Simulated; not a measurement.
# Sr2C3: a trial structure relaxed

Where does Sr2C3 go from the start given, corundum type (R-3c, No. 167)?

Method: DFT PBE, scalar-relativistic, plane waves, PAW.

1 further run of the same task is left out (set aside as unsound or not needed).

### Step 1. The system as given

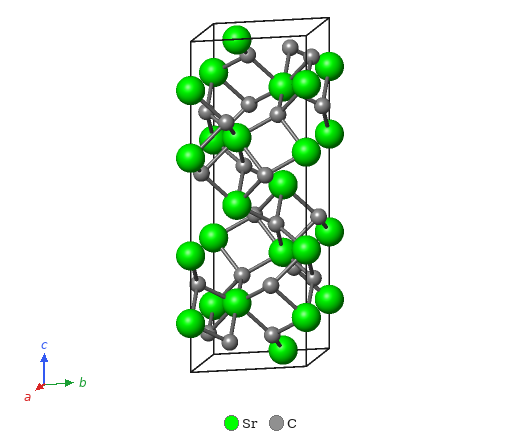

Start, viewed slightly off an axis; strontium green, carbon grey. The cell drawn here is the conventional one.

Coordinates:

```
Sr C
1.0
     3.05026    1.76107    5.55192
    -3.05026    1.76107    5.55192
     0.00000   -3.52213    5.55192
Sr C
4 6
Direct
  0.85218 0.85218 0.85218
  0.64782 0.64782 0.64782
  0.14782 0.14782 0.14782
  0.35218 0.35218 0.35218
  0.05625 0.44375 0.75000
  0.75000 0.05625 0.44375
  0.44375 0.75000 0.05625
  0.94375 0.55625 0.25000
  0.25000 0.94375 0.55625
  0.55625 0.25000 0.94375
```

### Step 2. Probe: one point at the start

Input file input.yaml:

```yaml
crystal:
  lattice:
    - [3.0502554492, 1.7610658047, 5.5519229762]
    - [-3.0502554492, 1.7610658047, 5.5519229762]
    - [0.0, -3.5221316095, 5.5519229762]
  atoms:
    - { symbol: Sr, position: [0.85218, 0.85218, 0.85218] }
    - { symbol: Sr, position: [0.64782, 0.64782, 0.64782] }
    - { symbol: Sr, position: [0.14782, 0.14782, 0.14782] }
    - { symbol: Sr, position: [0.35218, 0.35218, 0.35218] }
    - { symbol: C, position: [0.05625, 0.44375, 0.75] }
    - { symbol: C, position: [0.75, 0.05625, 0.44375] }
    - { symbol: C, position: [0.44375, 0.75, 0.05625] }
    - { symbol: C, position: [0.94375, 0.55625, 0.25] }
    - { symbol: C, position: [0.25, 0.94375, 0.55625] }
    - { symbol: C, position: [0.55625, 0.25, 0.94375] }
basis:
  ecutwfc: 420
kpoints:
  mp_grid: { grid: [6, 6, 6] }
hamiltonian:
  xc: pbe
scf:
  occupations: { method: gaussian, width: 0.1 }
  lower_state_search: "off"
output:
  forces: true
  stress: true
  eigenvalues: true
```

Started as:

```sh
$ dft run input.yaml --threads 1 --pin off --max-ram 2560MiB --backend cpu --events-out ev --progress --plain --runs-dir out
```

What it wrote, shortened:

```text
Warning: RAYON_NUM_THREADS=1 ignored (pool sized by the plan → 1); use --threads N
[...]
Pseudopotentials: kind: paw
Pseudopotential: Sr, paw, valence charge 10, recommended cutoff 420 eV (normal), Sr.paw
Pseudopotential: C, paw, valence charge 4, recommended cutoff 420 eV (normal), C.paw
Functional definition: PBE
[...]
Crystal: 10 atoms, lattice volume = 178.940 Å³
Basis set: ecut = 420 eV, 3469 PW (Γ), exchange–correlation on 90×90×90 points (8 copies of the dense FFT grid, shifted against one another)
Bands: 42, of which v1, the nominal top of the filled ones, is band 32 counted from 1 (31 counted from 0)
Symmetry: 12 space group operations
Space group: R-3c (ITA 167), of the structure as read, at distance tolerance 5.6e-5 Å
[...]
Entropy (-TS):   -0.038591 eV (-3.859 meV/atom)
Fermi energy:    6.771061 eV
[...]
--- Forces (eV/Å), atoms counted from 1 ---
  atom   1  Sr    -0.00000000    -0.00000000     0.20902043
  atom   2  Sr    -0.00000000     0.00000000    -0.20902043
  atom   3  Sr     0.00000000     0.00000000    -0.20902043
  atom   4  Sr     0.00000000    -0.00000000     0.20902043
  atom   5  C     -0.99866769     0.00000000    -0.00000000
  atom   6  C      0.49933385    -0.86487159    -0.00000000
  atom   7  C      0.49933385     0.86487159     0.00000000
  atom   8  C      0.99866769     0.00000000     0.00000000
[...]
--- Stress (GPa, compression-positive) ---
       14.941922       0.000000       0.000000
        0.000000      14.941922       0.000000
       -0.000000       0.000000      11.682385
  P = ⅓ Tr σ = 13.8554 GPa (138.554 kbar)
--- Band table (eV; the first three rows and the last of 32) ---
[...]
```

Wall time 14 s (1 thread of Arm Neoverse V2, shared host); peak memory 0.48 GiB.

The probe gives pressure 13.9 GPa, largest force 1.00 eV/Å, gap on this mesh none (metal). Stress or forces are large, so a loose relaxation on a coarse mesh comes first.

(Continued in part 2 of 4.)
